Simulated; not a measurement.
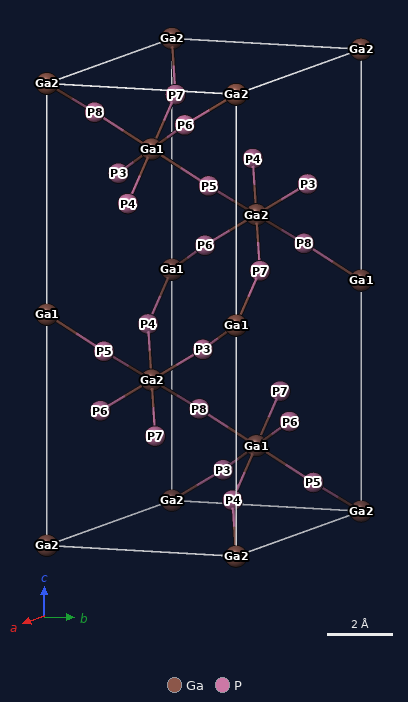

**Figure 1.** The structure as given in the input (ball-and-stick view of the cell 3 times as large as that of the calculation, set on its symmetry axes, seen at an oblique angle; atoms are numbered from 1 in the order of the input). Near neighbours in the crystal (not all of them lie inside the picture): Ga has 6 P at 2.16 Å; P has 2 Ga at 2.16 Å.

GaP3: single-point calculation

System: GaP3 (R-3c, 8 atoms in the cell).
Method: DFT PBE, scalar-relativistic, plane waves, PAW, no spin polarisation.

The structure was made by swapping elements on the sites of another compound; it need not be a known phase. It belongs to a series of runs on one base structure; here: AlF3 type (R-3c, No. 167). Figures and captions count atoms from 1; the log counts them from 0 in places.

**Input file**
```yaml
crystal:
  lattice:
    - [2.9617351209, 1.7099585693, 4.9842561457]
    - [-2.9617351209, 1.7099585693, 4.9842561457]
    - [0.0, -3.4199171386, 4.9842561457]
  atoms:
    - { symbol: Ga, position: [0.5, 0.5, 0.5] }
    - { symbol: Ga, position: [0.0, 0.0, 0.0] }
    - { symbol: P, position: [0.1775, 0.3225, 0.75] }
    - { symbol: P, position: [0.75, 0.1775, 0.3225] }
    - { symbol: P, position: [0.3225, 0.75, 0.1775] }
    - { symbol: P, position: [0.8225, 0.6775, 0.25] }
    - { symbol: P, position: [0.25, 0.8225, 0.6775] }
    - { symbol: P, position: [0.6775, 0.25, 0.8225] }
basis:
  ecutwfc: 420
kpoints:
  mp_grid: { grid: [6, 6, 6] }
hamiltonian:
  xc: pbe
scf:
  occupations: { method: gaussian, width: 0.1 }
  lower_state_search: "off"
output:
  forces: true
  stress: true
  eigenvalues: true
```

Machine: 1 thread of Intel Xeon @ 2.50GHz (Skylake/Cascade Lake), 192 GiB of memory available, shared host.

Command:
```bash
dft run input.yaml --threads 1 --pin off --max-ram 2560MiB --backend cpu --events-out ev --progress --plain --runs-dir out
```

**The program's output**
```
Engine: dft, x86_64-unknown-linux-gnu
Pseudopotentials: kind: paw
Pseudopotential: Ga, paw, valence charge 13, recommended cutoff 420 eV (normal), Ga.paw
Pseudopotential: P, paw, valence charge 5, recommended cutoff 420 eV (normal), P.paw
Functional definition: PBE
  parameter kappa = 0.804
  parameter beta = 0.06672455060314922
  exchange = pbe_x(kappa = kappa, mu = beta*pi^2/3)
  correlation = pbe_c(beta = beta)
Crystal: 8 atoms, lattice volume = 151.455 Å³
Basis set: ecut = 420 eV, 2951 PW (Γ), exchange–correlation on 90×90×90 points (8 copies of the dense FFT grid, shifted against one another)
Bands: 36, of which v1, the nominal top of the filled ones, is band 28 counted from 1 (27 counted from 0)
Symmetry: 12 space group operations
Space group: R-3c (ITA 167), of the structure as read, at distance tolerance 5.3e-5 Å
k-points: 32 of 216
Non-local potential: Ga, projectors of the file, l = 0: 2, l = 1: 2, l = 2: 3, l = 3: 1
Non-local potential: P, projectors of the file, l = 0: 2, l = 1: 2, l = 2: 2
PAW form: soft (Blöchl's): semilocal exchange-correlation on the pseudo side does not see the compensation charge
PAW one-centre angular grid: Ga, 590 points (default); XC on 64 Gauss nodes
PAW one-centre angular grid: P, 110 points (default); XC on 64 Gauss nodes
Initial density: superposition of atomic densities (neutral atoms: chi_scale 0, normalization atom), corrected by the library's trained network
Initial wavefunctions: pseudopotential atomic-orbital guess
Functional: x = pbe(κ = 0.804, μ = 0.2195149727645171), c = pbe(β = 0.06672455060314922)
SCF iter   1: F=—  HF=-12086.767426 eV  |F-HF|=—  |Δ(HF+E_count)|=         —  Δρ=2.84e-3  dr2=9.52e-3  ethr=1.77e-3  ⟨swp⟩=11.5  Hψ=6568  notcnv=0
preconditioner: auto → LDOS  [metal: Δε(μ)=0.022 eV  Ē_g=11.174 eV  σ=0.100 eV  W_gap=0.12  n_scr=26 (ndim 8)  ℏωp=22.6 eV  f_vac=0.021  D(μ)=5.30/eV (n_scr^D=50)  β→1.0]
SCF iter   2: F=—  HF=-12086.772000 eV  |F-HF|=—  |Δ(HF+E_count)|=   4.57e-3  Δρ=1.64e-3  dr2=3.08e-3  ethr=1.70e-5  ⟨swp⟩=2.1  Hψ=2318  notcnv=0  defer=3
SCF iter   3: F=—  HF=-12086.771115 eV  |F-HF|=—  |Δ(HF+E_count)|=   8.86e-4  Δρ=3.57e-4  dr2=2.01e-4  ethr=5.50e-6  ⟨swp⟩=2.0  Hψ=1998  notcnv=0  defer=3
SCF iter   4: F=—  HF=-12086.771023 eV  |F-HF|=—  |Δ(HF+E_count)|=   9.13e-5  Δρ=1.84e-4  dr2=2.80e-5  ethr=3.59e-7  ⟨swp⟩=2.0  Hψ=2010  notcnv=0  defer=3
SCF iter   5: F=—  HF=-12086.771076 eV  |F-HF|=—  |Δ(HF+E_count)|=   5.25e-5  Δρ=4.15e-5  dr2=2.59e-6  ethr=5.00e-8  ⟨swp⟩=2.0  Hψ=2008  notcnv=0  defer=3
SCF iter   6: F=—  HF=-12086.771077 eV  |F-HF|=—  |Δ(HF+E_count)|=   1.19e-6  Δρ=1.07e-5  dr2=1.61e-7  ethr=4.62e-9  ⟨swp⟩=2.9  Hψ=2243  notcnv=0  defer=3
SCF iter   7: F=-12086.771077 eV  HF=-12086.771077 eV  |F-HF|=3.83e-9  |Δ(HF+E_count)|=   1.40e-7  Δρ=2.47e-6  dr2=9.88e-9  ethr=1.79e-10  ⟨swp⟩=11.2  Hψ=5299  notcnv=0
SCF 1 converged in 7 iterations: F = -12086.771077 eV  dr2 = 9.88e-9
  greatest PAW one-centre occupation: 0.995 electrons in one spin orbital (limit 2), on the Ga atom at site 0 (counted from 0), in its partial waves of l = 2
SCF converged after 7 iterations
Free energy (F): -12086.771077 eV
Harris-Foulkes:  -12086.771077 eV  (|F-HF|=3.83e-9)
Internal energy: -12086.744377 eV  (E = F + TS)
E sigma→0 (E₀):  -12086.757727 eV
Entropy (-TS):   -0.026700 eV (-3.337 meV/atom)
Fermi energy:    7.449911 eV
--- Per-component energies (eV) ---
  E_band       = -106.558926
  E_kinetic    = 664.881015
  E_local      = -5596.845868  (includes V_loc(G=0)·N_el)
  E_nonlocal   = 1057.058406
  E_hartree    = 2554.466001
  E_xc         = -510.936688
  E_vxc        = -485.643419  (∫ρ·V_xc dr)
  E_paw        = -7387.434265  (= ΣΔE_a)
  E_vpaw       = -854.941452  (= ΣTr[D̂ρ^β])
  E_aug_tail   = -0.000197  (compensation charges beyond the density's cutoff)
  E_ewald      = -2867.932781
  E_smearing   = -0.026700  (= −TS)
  E_closure    = -0.000000  (closes the sum)
  Σ components = -12086.771077   (vs F -12086.771077, Δ=0.00e0)
--- Forces (eV/Å), atoms counted from 1 ---
  atom   1  Ga     0.00000000     0.00000000    -0.00000000
  atom   2  Ga     0.00000000     0.00000000     0.00000000
  atom   3  P     -1.45085710     0.00000000     0.00000000
  atom   4  P      0.72542855    -1.25647911     0.00000000
  atom   5  P      0.72542855     1.25647911    -0.00000000
  atom   6  P      1.45085710     0.00000000     0.00000000
  atom   7  P     -0.72542855     1.25647911    -0.00000000
  atom   8  P     -0.72542855    -1.25647911     0.00000000
  max |Σ_I F_I| component: 3.33e-16 eV/Å
--- Stress (GPa, compression-positive) ---
       27.229148       0.000000       0.000000
        0.000000      27.229148       0.000000
        0.000000       0.000000      27.232425
  P = ⅓ Tr σ = 27.2302 GPa (272.302 kbar)
--- Band table (eV; the first three rows and the last of 32) ---
  k-point 0: bands = ["-8.5944", "-8.5944", "-8.4139", "-8.4139", "-8.1223", "-8.1223", "-8.1182", "-8.0895", "-8.0895", "-8.0877", "-7.3204", "-3.3680", "-3.2891", "-3.2891", "-3.2663", "-0.6071", "-0.6071", "1.2962", "1.2962", "1.4468", "3.2267", "3.4912", "3.4912", "5.5140", "6.7718", "7.9719", "7.9719", "8.8875", "8.8875", "8.9237", "8.9237", "8.9795", "9.9392", "9.9392", "10.9694", "11.4937"]
  k-point 1: bands = ["-8.5838", "-8.5838", "-8.4276", "-8.4275", "-8.1201", "-8.1199", "-8.1159", "-8.0917", "-8.0916", "-8.0895", "-7.1905", "-4.3622", "-3.2607", "-3.2024", "-2.2062", "-1.0917", "-1.0640", "1.0192", "1.9378", "1.9892", "3.4437", "3.7064", "3.8034", "5.9855", "6.6081", "7.2772", "7.9286", "8.0458", "8.3497", "8.7333", "8.8234", "8.8711", "9.8116", "9.8768", "10.8818", "11.7409"]
  k-point 2: bands = ["-8.5539", "-8.5539", "-8.4639", "-8.4637", "-8.1142", "-8.1136", "-8.1098", "-8.0977", "-8.0973", "-8.0945", "-6.8059", "-5.3522", "-2.9678", "-2.9391", "-1.8546", "-1.8157", "-1.2139", "0.3801", "3.0271", "3.0836", "4.0777", "4.4432", "4.6976", "5.6743", "5.8748", "6.4526", "6.9884", "7.5369", "7.6564", "8.3381", "8.6296", "9.0083", "9.5285", "9.6117", "10.6033", "11.5469"]
  k-point 31: bands = ["-8.5099", "-8.5099", "-8.5099", "-8.5099", "-8.1054", "-8.1054", "-8.1054", "-8.1054", "-8.1026", "-8.1026", "-6.2127", "-6.2127", "-2.4506", "-2.4506", "-2.4506", "-2.4506", "-0.2898", "-0.2898", "4.2546", "4.2546", "4.2546", "4.2546", "5.0918", "5.0918", "5.9319", "5.9319", "5.9319", "5.9319", "7.6516", "7.6516", "9.3044", "9.3044", "9.3044", "9.3044", "10.6073", "10.6073"]
```

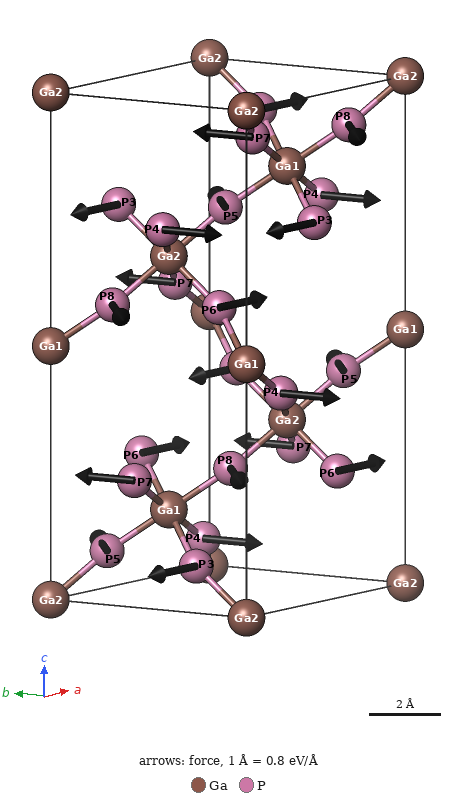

**Figure 2.** Forces on the atoms as black arrows (ball-and-stick view of the cell 3 times as large as that of the calculation, set on its symmetry axes, seen at an oblique angle; atoms are numbered from 1 in the order of the input). The largest act on all 6 P atoms (1.45 eV/Å). The geometry is not a stationary point of this energy.

**Key numbers**

```tsv
quantity	value
outcome	converged
space group (tolerance 0.01 Å)	R-3c (167)
electrons treated	56
free energy	−12086.7711 eV
Fermi energy	7.450 eV
gap on the k-point mesh	none (metallic)
pressure	27.23 GPa
largest force (length of the vector)	1.451 eV/Å
wall time	12 s
peak memory	0.54 GiB
```

**Remarks**

The cell is under a pressure of 27 GPa at this level, so it is not at its equilibrium volume.
